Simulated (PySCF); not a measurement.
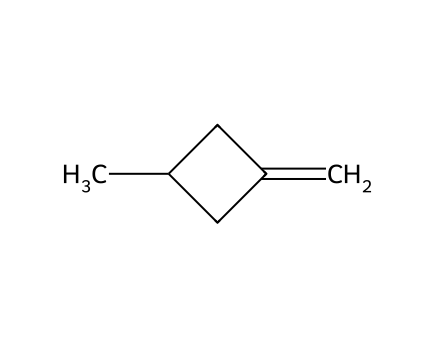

Give its SMILES.

C=C1CC(C)C1

Give the formula, hydrogens included.

C6H10.

An optimisation with PBE0-D3(BJ)/def2-SVP gave a structure of which point group?

Cs.

The parts below concern this one geometry. Atoms keep their numbers from picture to picture. The computed structure is the end point of a PBE0-D3(BJ)/def2-SVP optimisation. No frequency run is at hand to confirm it as a minimum.

Geometry

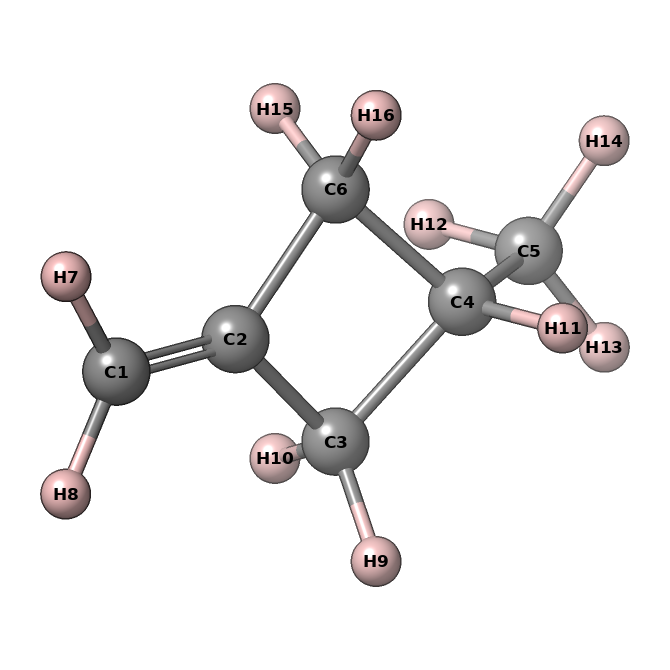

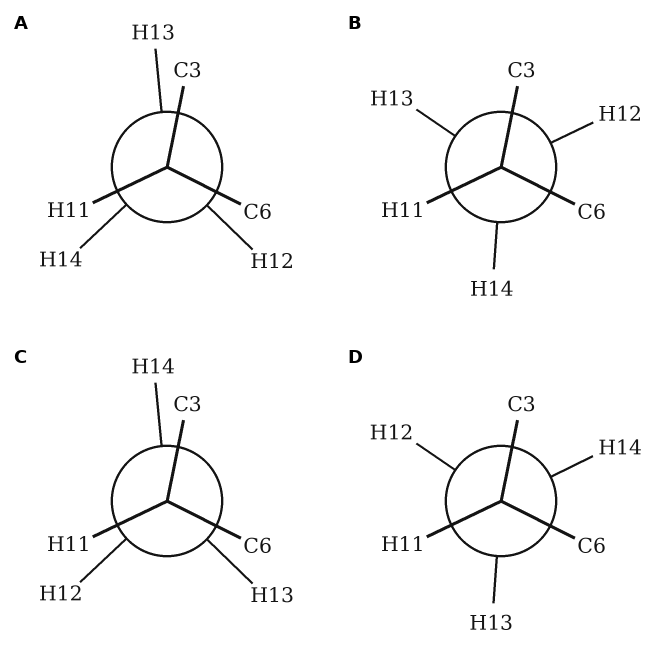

Distant atoms are faded towards the background colour. Bonds that would overlap in a projection are set slightly apart. No frequency run is at hand to confirm it as a minimum.

Which Newman projection shows the view along C4–C5, with C4 in front?

B. The torsion angle C3–C4–C5–H12 is 53°, synclinal (gauche).

Levels of theory compared

No frequency run is at hand to confirm it as a minimum. Program: PySCF 2.14.0.

Tabulate dipole (D), HOMO–LUMO gap (eV), HOMO energy (eV) at these levels: BLYP/pcSseg-1; BP86/pcSseg-1; LDA/pcSseg-1; OPBE/pcSseg-1; PBE/pcSseg-1.

```tsv
level	dipole (D)	HOMO–LUMO gap (eV)	HOMO energy (eV)
BLYP/pcSseg-1	0.67	5.17	−5.70
BP86/pcSseg-1	0.69	5.21	−5.95
LDA/pcSseg-1	0.73	5.13	−5.98
OPBE/pcSseg-1	0.67	5.24	−5.82
PBE/pcSseg-1	0.68	5.19	−5.85
```

Ring current

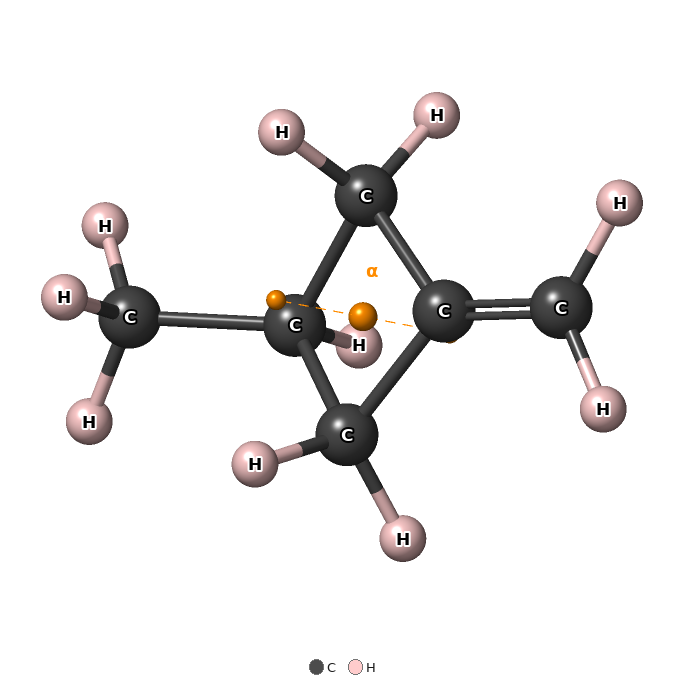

The small points mark where nucleus-independent chemical shifts (NICS) were computed: at the centre of each lettered ring and 1 Å above and below it. No frequency run is at hand to confirm it as a minimum. Properties computed with GIAO HF/pcSseg-1 NMR shielding, non-relativistic, gas phase (PySCF 2.14.0).

Give NICS(0), NICS(1) and the out-of-plane component NICS(1)zz for each ring (means of the two sides).

| ring | members | NICS(0) | NICS(1) | NICS(1)zz |
| --- | --- | --- | --- | --- |
| α | C4 | 1.3 | −1.7 | 1.9 |

Values in ppm.

NMR shielding

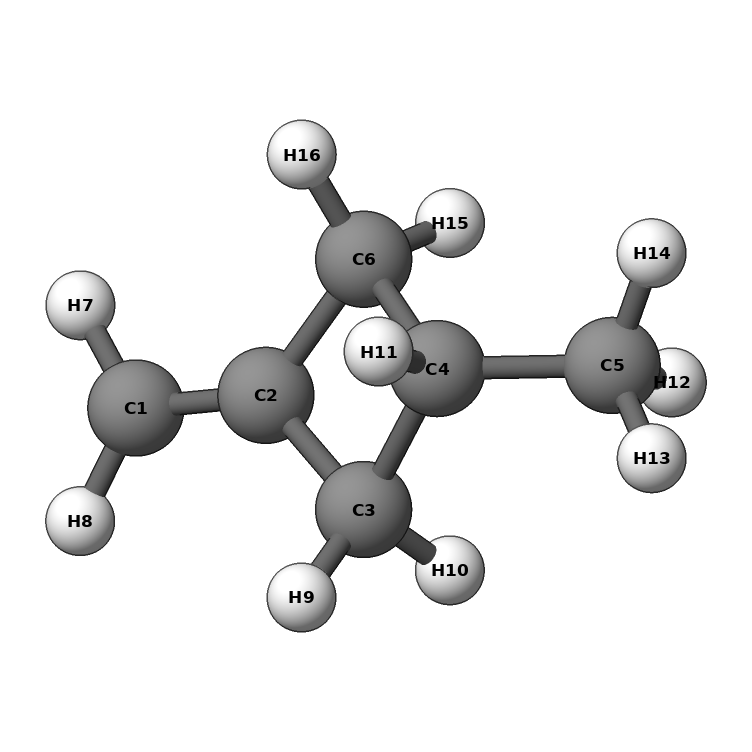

No frequency run is at hand to confirm it as a minimum. Level of theory: GIAO OPBE/pcSseg-1 NMR shielding, non-relativistic, gas phase (PySCF 2.14.0). Principal shieldings σ11 ≤ σ22 ≤ σ33, span Ω = σ33 − σ11, skew κ = 3(σiso − σ22)/Ω.

Which C atom has the most anisotropic shielding?

C2, with a span of 216 ppm.

Give the shielding tensors of the C atoms.

```tsv
atom	σ11	σ22	σ33	σiso	Ω	κ
C1	−23.9	99.0	158.2	77.8	182.0	−0.35
C2	−64.0	29.2	151.5	38.9	215.5	0.13
C3, C6	132.7	137.6	162.1	144.2	29.4	0.67
C4	144.5	163.1	165.3	157.6	20.9	−0.79
C5	148.1	154.0	184.2	162.1	36.1	0.67
```

Shieldings and span in ppm.

Wall times with 16 atoms in the input: HF/pcSseg-1 NMR shielding, 4.7 s; LDA/pcSseg-1 NMR shielding, 12 s; BLYP/pcSseg-1 NMR shielding, 16 s; BP86/pcSseg-1 NMR shielding, 17 s; OPBE/pcSseg-1 NMR shielding, 17 s; PBE0-D3(BJ)/def2-SVP geometry optimisation, 32 s. They ran on one thread (processor not recorded). The times give a sense of scale, and aren't a controlled comparison.
